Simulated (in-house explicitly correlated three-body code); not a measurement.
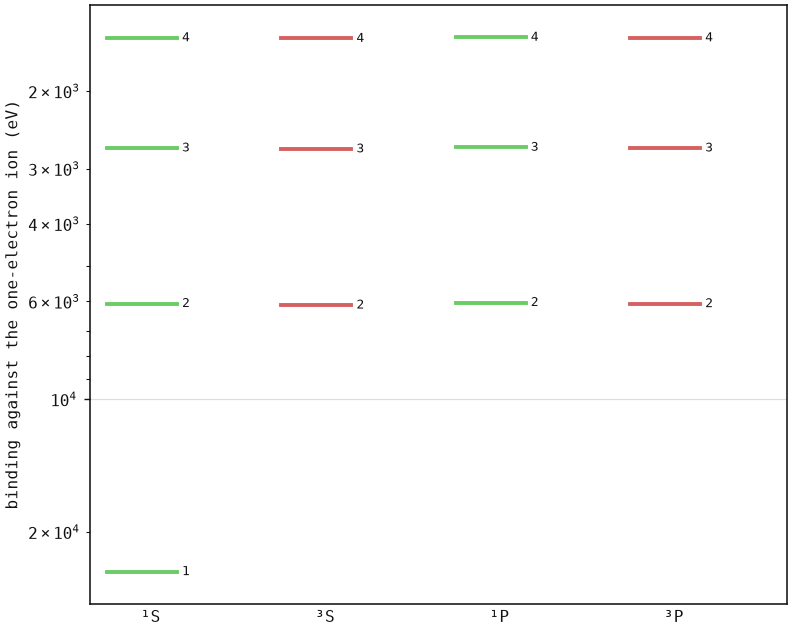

Two electrons around a point charge Z = 43.177. Computed variationally in 260 exponentially correlated functions with an in-house code, non-relativistic, converged to about 10⁻⁸ of the energy. The plot shows the bound S and P states that converged, by term and principal number n, on a logarithmic scale of binding.

> How do singlets and triplets lie?

The ground state is bound by 24.63 keV. The n = 2 states drawn run, from the deepest, 2 ³S (6122 eV), 2 ³P (6078 eV), 2 ¹S (6072 eV), 2 ¹P (6040 eV). Exchange puts 2 ³S below 2 ¹S by 49.8 eV and 2 ³P below 2 ¹P by 37.9 eV. Quantum defects n − (Z − 1)/√(2 E(binding)): 2 ³S 0.012, 2 ³P 0.004, 2 ¹S 0.003, 2 ¹P −0.002.

Run time: the run behind this needed 19 s (wall time) on one thread of AMD EPYC 9R14 (Zen 4). The host was shared with other jobs, which can slow a run.
